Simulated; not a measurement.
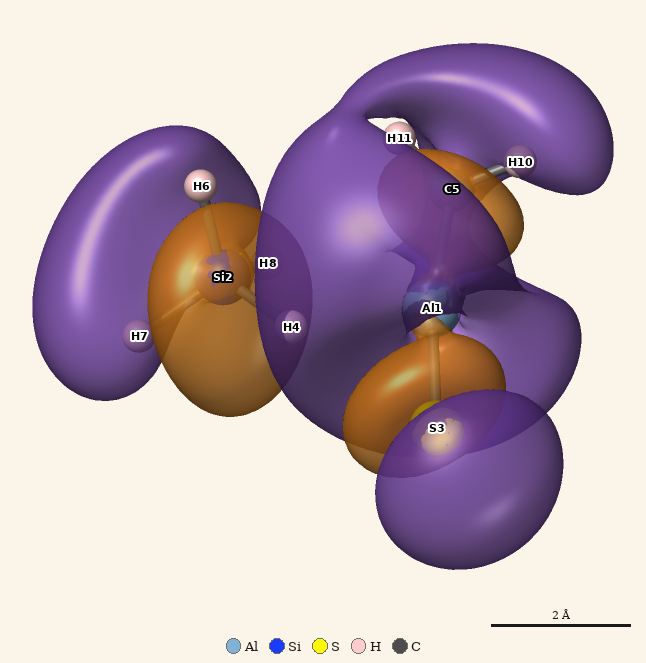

Figure 1: CH₃AlS···SiH₄. One frontier orbital at ±0.04 Å⁻³ᐟ² (orange and purple are the two phases), seen at a tilt.

The product side of a reaction path; geometry: PBE0-D4/def2-TZVP.

Theory: RKS PBE0-D4/def2-TZVPP.

```yaml
atoms:
  - { symbol: Al, position_ang: [-1.0012, -0.5726, -1.3697] }
  - { symbol: Si, position_ang: [0.3197, -0.3455, 1.8761] }
  - { symbol: S, position_ang: [-2.3980, -2.0052, -1.5579] }
  - { symbol: H, position_ang: [-0.5665, -0.8883, 0.7880] }
  - { symbol: C, position_ang: [0.2787, 0.8708, -1.5560] }
  - { symbol: H, position_ang: [1.7299, -0.5242, 1.4555] }
  - { symbol: H, position_ang: [0.0268, -1.1080, 3.1109] }
  - { symbol: H, position_ang: [0.0119, 1.0945, 2.0475] }
  - { symbol: H, position_ang: [0.0307, 1.7043, -0.8940] }
  - { symbol: H, position_ang: [0.2780, 1.2408, -2.5842] }
  - { symbol: H, position_ang: [1.2902, 0.5333, -1.3162] }
```

Which orbital is it: HOMO or LUMO?

Answer. The LUMO, at −1.18 eV. It lies mainly on Al1 (about 40 %), Si2 (about 15 %), S3 (about 15 %), C5 (about 10 %) and H4 (about 5 %).

Timing: the PBE0-D4/def2-TZVPP run behind this (11 atoms in its input) took 3.3 s of wall time on 4 threads of Arm Neoverse V1. Command: `dft run in.yaml --threads 4 --pin off --events-out ev --progress --plain --max-ram 9574MiB`. The host was shared with other jobs. The program was a development build.
